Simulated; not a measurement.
# 8 H2O + 1 SH2 in a periodic box: molecular dynamics

The plan is to see how the packed molecules move, order and perhaps react. The start is relaxed first. Runs: 300 steps of 0.5 fs under a Langevin thermostat at 250 K; 400 steps of 0.5 fs under a Langevin thermostat at 250 K. The molecules were packed at random to 0.986 g/cm³.

All numbers below are computed with an electronic-structure code (DFT PBE+D3(BJ), plane waves, PAW, scalar-relativistic, no spin polarisation).

**1. The structure to begin with**

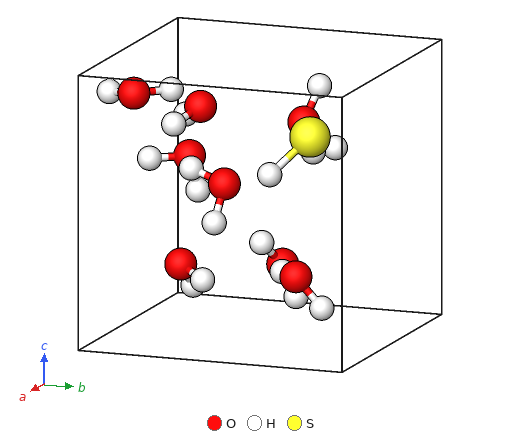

Start, viewed slightly off an axis; oxygen red, hydrogen white, sulfur yellow. Each atom of the cell is drawn once.

Its coordinates follow in the input file.

**2. Relaxing the start**

input.yaml

```yaml
accuracy: low
crystal:
  lattice:
    - [6.69433, 0.0, 0.0]
    - [0.0, 6.69433, 0.0]
    - [0.0, 0.0, 6.69433]
  atoms:
    - { symbol: O, position: [0.4639446, 0.9956076, 0.8083661] }
    - { symbol: H, position: [0.362985, 1.0992388, 0.8094982] }
    - { symbol: H, position: [0.3886408, 0.8735883, 0.7890218] }
    - { symbol: O, position: [0.9449781, 0.7920164, 0.3053976] }
    - { symbol: H, position: [0.9250631, 0.8826285, 0.1943733] }
    - { symbol: H, position: [0.8352123, 0.6984108, 0.2943049] }
    - { symbol: O, position: [0.9644726, 0.4377771, 0.9012345] }
    - { symbol: H, position: [0.8681398, 0.3452807, 0.845575] }
    - { symbol: H, position: [1.0923512, 0.3843345, 0.8597069] }
    - { symbol: O, position: [0.338983, 0.5128071, 0.2012809] }
    - { symbol: H, position: [0.4136326, 0.5916517, 0.1056538] }
    - { symbol: H, position: [0.4385887, 0.4710213, 0.2975422] }
    - { symbol: O, position: [0.7592493, 0.4505479, 0.5769233] }
    - { symbol: H, position: [0.8238181, 0.4363058, 0.4482314] }
    - { symbol: H, position: [0.7324794, 0.3143975, 0.6179113] }
    - { symbol: O, position: [0.5516338, 0.2065086, 0.2220861] }
    - { symbol: H, position: [0.635132, 0.3205743, 0.1912534] }
    - { symbol: H, position: [0.4458077, 0.2129655, 0.1236344] }
    - { symbol: O, position: [0.3037799, 0.5798769, 0.7161841] }
    - { symbol: H, position: [0.2256798, 0.6099227, 0.8342146] }
    - { symbol: H, position: [0.2712421, 0.6869602, 0.6244888] }
    - { symbol: O, position: [0.2153567, 0.1127724, 0.5383611] }
    - { symbol: H, position: [0.1644314, 0.1253151, 0.4035173] }
    - { symbol: H, position: [0.2925743, -0.0095473, 0.5353776] }
    - { symbol: S, position: [0.9227655, 0.8372219, 0.8129085] }
    - { symbol: H, position: [1.0378883, 0.7278158, 0.6912008] }
    - { symbol: H, position: [0.7539169, 0.7854156, 0.7188768] }
basis:
  ecutwfc: 420.0
kpoints:
  mp_grid: { grid: [1, 1, 1] }
hamiltonian:
  xc: pbe
  dispersion: d3bj
scf:
  occupations: { method: fermi_dirac, width: 0.02 }
  lower_state_search: "off"
relax:
  f_tol: 0.3
  max_steps: 15
  adjacent_minimum: "off"
```

Run with:

```bash
$ dft run input.yaml --threads 1 --pin off --max-ram 3072MiB --backend cpu --events-out ev --progress --plain --runs-dir out
```

Standard output:

```text
Warning: RAYON_NUM_THREADS=1 ignored (pool sized by the plan → 1); use --threads N
Engine: dft, aarch64-unknown-linux-gnu
Pseudopotentials: kind: paw
Pseudopotential: O, paw, valence charge 6, recommended cutoff 420 eV (normal), O.paw
Pseudopotential: H, paw, valence charge 1, recommended cutoff 420 eV (normal), H.paw
Pseudopotential: S, paw, valence charge 6, recommended cutoff 420 eV (normal), S.paw
Functional definition: PBE
  parameter kappa = 0.804
  parameter beta = 0.06672455060314922
  exchange = pbe_x(kappa = kappa, mu = beta*pi^2/3)
  correlation = pbe_c(beta = beta)
Crystal: 27 atoms, lattice volume = 300.000 Å³
Basis set: ecut = 420 eV, 5887 PW (Γ), exchange–correlation on 90×90×90 points (8 copies of the dense FFT grid, shifted against one another)
Bands: 63, of which v1, the nominal top of the filled ones, is band 36 counted from 1 (35 counted from 0)
Symmetry: 1 space group operations
Space group: P1 (ITA 1), of the structure as read, at distance tolerance 6.7e-5 Å
k-points: 1
Non-local potential: O, projectors of the file, l = 0: 2, l = 1: 2, l = 2: 1
Non-local potential: H, projectors of the file, l = 0: 2, l = 1: 1
Non-local potential: S, projectors of the file, l = 0: 2, l = 1: 2, l = 2: 2
PAW form: soft (Blöchl's): semilocal exchange-correlation on the pseudo side does not see the compensation charge
PAW one-centre angular grid: O, 110 points (default); XC on 64 Gauss nodes
PAW one-centre angular grid: H, 110 points (default); XC on 64 Gauss nodes
PAW one-centre angular grid: S, 110 points (default); XC on 64 Gauss nodes
Initial density: superposition of atomic densities (neutral atoms: chi_scale 0, normalization atom), corrected by the library's trained network
Initial wavefunctions: pseudopotential atomic-orbital guess
Functional: x = pbe(κ = 0.804, μ = 0.2195149727645171), c = pbe(β = 0.06672455060314922)
SCF iter   1: F=—  HF=-5727.215501 eV  |F-HF|=—  |Δ(HF+E_count)|=         —  Δρ=4.91e-3  dr2=9.07e-2  ethr=1.77e-3  ⟨swp⟩=6.0  Hψ=303  notcnv=0  defer=13
preconditioner: auto → Resta (q_TF=auto, 2.151 Å⁻¹)  ε∞=2.2  [insulator: Δε(μ)=2.409 eV  Ē_g=16.278 eV  σ=0.020 eV  W_gap=1.00  n_scr=56 (ndim 8)  ℏωp=17.9 eV  f_vac=0.240  D(μ)=0.00/eV (n_scr^D=0)  ε∞_Penn≈2.2]
SCF iter   2: F=—  HF=-5727.183489 eV  |F-HF|=—  |Δ(HF+E_count)|=   3.20e-2  Δρ=2.19e-3  dr2=1.42e-2  ethr=1.26e-4  ⟨swp⟩=2.0  Hψ=94  notcnv=0  defer=21
SCF iter   3: F=—  HF=-5727.180375 eV  |F-HF|=—  |Δ(HF+E_count)|=   3.11e-3  Δρ=8.95e-4  dr2=3.42e-3  ethr=1.98e-5  ⟨swp⟩=2.0  Hψ=78  notcnv=0  defer=21
SCF iter   4: F=—  HF=-5727.179571 eV  |F-HF|=—  |Δ(HF+E_count)|=   8.04e-4  Δρ=3.26e-4  dr2=3.42e-4  ethr=4.75e-6  ⟨swp⟩=2.0  Hψ=78  notcnv=0  defer=21
iter 5 did not close the SCF: its close was put off for the readings that it lacked (scf_convergence_deferred on its scf_iter line)
SCF iter   5: F=-5727.179587 eV  HF=-5727.179588 eV  |F-HF|=7.97e-7  |Δ(HF+E_count)|=   1.70e-5  Δρ=9.47e-5  dr2=2.66e-5  ethr=4.75e-7  ⟨swp⟩=2.0  Hψ=76  notcnv=0  defer=21
SCF iter   6: F=-5727.179589 eV  HF=-5727.179592 eV  |F-HF|=2.53e-6  |Δ(HF+E_count)|=   3.79e-6  Δρ=4.38e-5  dr2=4.76e-6  ethr=3.70e-8  ⟨swp⟩=2.0  Hψ=189  notcnv=0
SCF 1 converged in 6 iterations: F = -5727.179589 eV  dr2 = 4.76e-6
relax step   1: F+E_penalty+E_count = -5727.17958898 eV  Δ(F+E_penalty+E_count) = +0.000e0 eV  max|allowed force component| = 1.494e0 eV/Å  Δτ_max = 0.0000 Å  (6 SCF iters, dr2 threshold 1.00e-4 eV, accepted)
[... from here on, the SCF cycles and remarks between the steps are left out, and one step in 2 is shown ...]
relax step   2: F+E_penalty+E_count = -5728.14878036 eV  Δ(F+E_penalty+E_count) = -9.692e-1 eV  max|allowed force component| = 1.134e0 eV/Å  Δτ_max = 0.1950 Å  (6 SCF iters, dr2 threshold 1.00e-4 eV, accepted)
relax step   4: F+E_penalty+E_count = -5729.38118467 eV  Δ(F+E_penalty+E_count) = -6.353e-1 eV  max|allowed force component| = 1.039e0 eV/Å  Δτ_max = 0.1939 Å  (6 SCF iters, dr2 threshold 1.00e-4 eV, accepted)
relax step   6: F+E_penalty+E_count = -5730.38854093 eV  Δ(F+E_penalty+E_count) = -4.944e-1 eV  max|allowed force component| = 1.636e0 eV/Å  Δτ_max = 0.1937 Å  (6 SCF iters, dr2 threshold 1.00e-4 eV, accepted)
relax step   8: F+E_penalty+E_count = -5731.16459276 eV  Δ(F+E_penalty+E_count) = -3.015e-1 eV  max|allowed force component| = 7.244e-1 eV/Å  Δτ_max = 0.1947 Å  (6 SCF iters, dr2 threshold 1.00e-4 eV, accepted)
relax step  10: F+E_penalty+E_count = -5731.49722520 eV  Δ(F+E_penalty+E_count) = -1.498e-1 eV  max|allowed force component| = 1.617e0 eV/Å  Δτ_max = 0.1969 Å  (6 SCF iters, dr2 threshold 1.00e-4 eV, accepted)
relax step  12: F+E_penalty+E_count = -5731.75598620 eV  Δ(F+E_penalty+E_count) = -1.194e-1 eV  max|allowed force component| = 1.436e0 eV/Å  Δτ_max = 0.1948 Å  (6 SCF iters, dr2 threshold 1.00e-4 eV, accepted)
relax step  14: F+E_penalty+E_count = -5731.94165079 eV  Δ(F+E_penalty+E_count) = -8.651e-2 eV  max|allowed force component| = 7.570e-1 eV/Å  Δτ_max = 0.2000 Å  (6 SCF iters, dr2 threshold 1.00e-4 eV, accepted)
relax step  15: F+E_penalty+E_count = -5732.01950038 eV  Δ(F+E_penalty+E_count) = -7.785e-2 eV  max|allowed force component| = 5.370e-1 eV/Å  Δτ_max = 0.1946 Å  (8 SCF iters, accepted)
Step failed. What follows is not a result of the run: it is the report of the last solve that finished, which converged after 8 SCF iterations.
Free energy (F): -5732.019500 eV
Harris-Foulkes:  -5732.019500 eV  (|F-HF|=1.56e-8)
Internal energy: -5732.019500 eV  (E = F + TS)
E sigma→0 (E₀):  -5732.019500 eV
Fermi energy:    -0.159405 eV
--- Per-component energies (eV) ---
  E_band       = -675.062112
  E_kinetic    = 1749.961900
  E_local      = -5272.816547  (includes V_loc(G=0)·N_el)
  E_nonlocal   = 444.114244
  E_hartree    = 1874.188129
  E_xc         = -840.171208
  E_vxc        = -1036.877188  (∫ρ·V_xc dr)
  E_paw        = -1879.023972  (= ΣΔE_a)
  E_vpaw       = -307.819178  (= ΣTr[D̂ρ^β])
  E_aug_tail   = -0.001662  (compensation charges beyond the density's cutoff)
  E_ewald      = -1807.285268
  E_disp       = -0.985116  (pairwise vdW)
  E_smearing   = -0.000000  (= −TS)
  E_closure    = 0.000000  (closes the sum)
  Σ components = -5732.019500   (vs F -5732.019500, Δ=0.00e0)
--- Forces (eV/Å), atoms counted from 1 ---
  atom   1  O     -0.03459843    -0.01984992    -0.12929959
  atom   2  H      0.00878604    -0.02116327     0.03950584
  atom   3  H      0.01077800     0.02807535     0.04847705
  atom   4  O     -0.49488022    -0.06544866     0.01931659
  atom   5  H      0.07408587    -0.01072480     0.30198512
  atom   6  H      0.53700503     0.07335872    -0.30930507
  atom   7  O     -0.02441710     0.01845580    -0.04531286
  atom   8  H      0.03659500     0.00037274     0.05262090
  atom   9  H      0.03874951    -0.05853694    -0.00969848
  atom  10  O     -0.28762252    -0.01026586    -0.28915257
  atom  11  H      0.22570727    -0.09911758     0.35767577
  atom  12  H     -0.05966344     0.15370102     0.06352180
  atom  13  O      0.30560674    -0.02084917    -0.32173865
  atom  14  H     -0.31893902    -0.13286707     0.29430611
  atom  15  H      0.07254493     0.06919138     0.01294550
  atom  16  O     -0.00396451     0.01784828    -0.09437932
  atom  17  H     -0.02997410     0.01045908     0.02618093
  atom  18  H     -0.00180258     0.01138601     0.01998082
  atom  19  O     -0.06133862    -0.23513585    -0.13172691
  atom  20  H      0.02189666     0.12422954     0.03173612
  atom  21  H     -0.01636127     0.12171238     0.07824305
  atom  22  O      0.06313568     0.00848095    -0.09556709
  atom  23  H      0.01140785     0.02389009     0.00001115
  atom  24  H     -0.06343652     0.04312371     0.05487854
  atom  25  S      0.03851244    -0.09937545    -0.05362612
  atom  26  H     -0.07343723     0.00984496     0.05180084
  atom  27  H      0.02561000     0.05925271     0.02669101
  max |Σ_I F_I| component: 7.05e-5 eV/Å
End of that report.
Error: geometry relaxation did not converge after 15 steps: max|allowed force component| = 5.37e-1 eV/Å (threshold 3.0e-1). Raise `relax.max_steps` over both its present limit and 15, loosen `relax.f_tol`, or start from a geometry closer to equilibrium. Where this run's directory can be resumed (`checkpoint.write`), a resume goes on for up to `relax.max_steps` more
```

Wall time 29 s (1 thread of Arm Neoverse V1, shared host); peak memory 0.35 GiB.

Relaxation path:

| step | energy from step 1 (eV/cell) | largest force component (eV/Å) |
| --- | --- | --- |
| 1 | 0.0000 | 1.4944 |
| 2 | -0.9692 | 1.1337 |
| 3 | -1.5663 | 1.7800 |
| 4 | -2.2016 | 1.0390 |
| 5 | -2.7146 | 1.1076 |
| 6 | -3.2090 | 1.6363 |
| 7 | -3.6835 | 1.2212 |
| 8 | -3.9850 | 0.7244 |
| 9 | -4.1679 | 0.5955 |
| 10 | -4.3176 | 1.6173 |
| 11 | -4.4570 | 1.1151 |
| 12 | -4.5764 | 1.4360 |
| 13 | -4.6755 | 0.8852 |
| 14 | -4.7621 | 0.7570 |
| 15 | -4.8399 | 0.5370 |

Step 1 is the start. It did not converge within 15 steps.

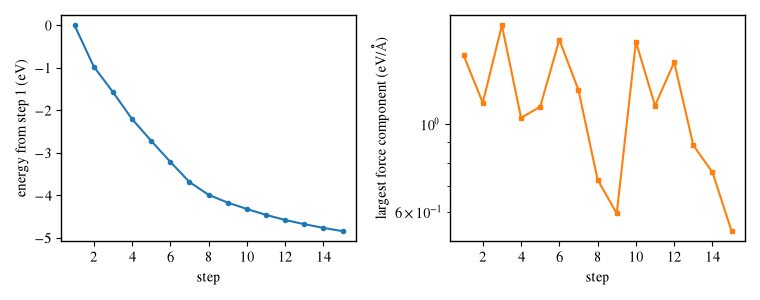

How energy and force went from step to step.

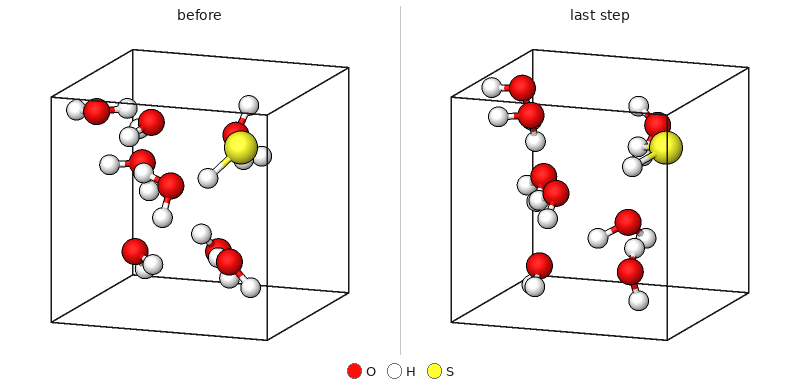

The structure before (left) and after (right), drawn at the same scale. Each atom of the cell is drawn once.

Largest move: H24, 1.38 Å.

**3. Run 1**

300 steps of 0.5 fs under a Langevin thermostat at 250 K, from the relaxed start. H is given a mass of 2.014 u.

input.yaml

```yaml
accuracy: low
crystal:
  lattice:
    - [6.69433, 0.0, 0.0]
    - [0.0, 6.69433, 0.0]
    - [0.0, 0.0, 6.69433]
  atoms:
    - { symbol: O, position: [0.31859755, 1.05992316, 0.88653761] }
    - { symbol: H, position: [0.30404678, 1.09807176, 0.74435493] }
    - { symbol: H, position: [0.30651009, 0.91344234, 0.87504254] }
    - { symbol: O, position: [0.99033219, 0.81311266, 0.27318537] }
    - { symbol: H, position: [0.94149228, 0.83352853, 0.13581545] }
    - { symbol: H, position: [0.86692179, 0.78605896, 0.34942636] }
    - { symbol: O, position: [1.00230861, 0.35788379, 0.9338878] }
    - { symbol: H, position: [0.93351026, 0.35282873, 0.80289055] }
    - { symbol: H, position: [1.08896975, 0.23965732, 0.93635819] }
    - { symbol: O, position: [0.41760179, 0.58660243, 0.35390541] }
    - { symbol: H, position: [0.31018747, 0.6291202, 0.26359396] }
    - { symbol: H, position: [0.47694055, 0.46935345, 0.28605467] }
    - { symbol: O, position: [0.83020673, 0.40852523, 0.55514824] }
    - { symbol: H, position: [0.94846431, 0.41466719, 0.46810397] }
    - { symbol: H, position: [0.75153589, 0.29947239, 0.49918595] }
    - { symbol: O, position: [0.58593256, 0.23971391, 0.1686631] }
    - { symbol: H, position: [0.71483256, 0.26689248, 0.10492624] }
    - { symbol: H, position: [0.5057121, 0.17488705, 0.06266561] }
    - { symbol: O, position: [0.25175956, 0.66094718, 0.75555347] }
    - { symbol: H, position: [0.18187368, 0.54627745, 0.81680008] }
    - { symbol: H, position: [0.30774045, 0.61323725, 0.62778699] }
    - { symbol: O, position: [0.21908188, 0.12093794, 0.47818281] }
    - { symbol: H, position: [0.14003552, 0.01380004, 0.4149333] }
    - { symbol: H, position: [0.33676576, 0.13250587, 0.39308201] }
    - { symbol: S, position: [0.79084262, 0.9031059, 0.78918814] }
    - { symbol: H, position: [0.96544127, 0.81327183, 0.73417176] }
    - { symbol: H, position: [0.68510302, 0.73359065, 0.75768018] }
basis:
  ecutwfc: 420.0
kpoints:
  mp_grid: { grid: [1, 1, 1] }
hamiltonian:
  xc: pbe
  dispersion: d3bj
scf:
  occupations: { method: fermi_dirac, width: 0.02 }
  lower_state_search: "off"
md:
  timestep: 0.5
  n_steps: 300
  ensemble: nvt_langevin
  temperature: 250.0
  initial_velocities: maxwell_boltzmann
  seed: 947305
  friction: 0.02
  masses: [{ species: H, mass: 2.014 }]
```

Run with:

```bash
$ dft run input.yaml --threads 1 --pin off --max-ram 3072MiB --backend cpu --events-out ev --progress --plain --runs-dir out
```

Standard output, cut to the lines that bear on the results:

```text
Warning: md: disabling space-group detection — thermal motion breaks the input geometry's symmetry, so no spatial operation reduces the k-mesh or symmetrises the density; time reversal is kept, so that k and −k are solved as one point where they differ and the mesh holds both, and exact [...]
Warning: RAYON_NUM_THREADS=1 ignored (pool sized by the plan → 1); use --threads N
[...]
[... 3 set-up lines as earlier in the session ...]
[...]
md step     2: t =     1.00 fs  T =   227.4 K  F+E_penalty+E_count = -5731.96392606 eV  E_kin = 0.793545 eV  (7 SCF iters)
[...]
md step     4: t =     2.00 fs  T =   196.8 K  F+E_penalty+E_count = -5731.84882635 eV  E_kin = 0.686687 eV  (7 SCF iters)
[...]
md step     6: t =     3.00 fs  T =   174.4 K  F+E_penalty+E_count = -5731.75839506 eV  E_kin = 0.608735 eV  (5 SCF iters)
[...]
md step     8: t =     4.00 fs  T =   169.4 K  F+E_penalty+E_count = -5731.73267580 eV  E_kin = 0.591198 eV  (5 SCF iters)
md step     9: t =     4.50 fs  T =   170.9 K  F+E_penalty+E_count = -5731.73903851 eV  E_kin = 0.596286 eV  (5 SCF iters)
```

(Part 1 of 3 ends here.)
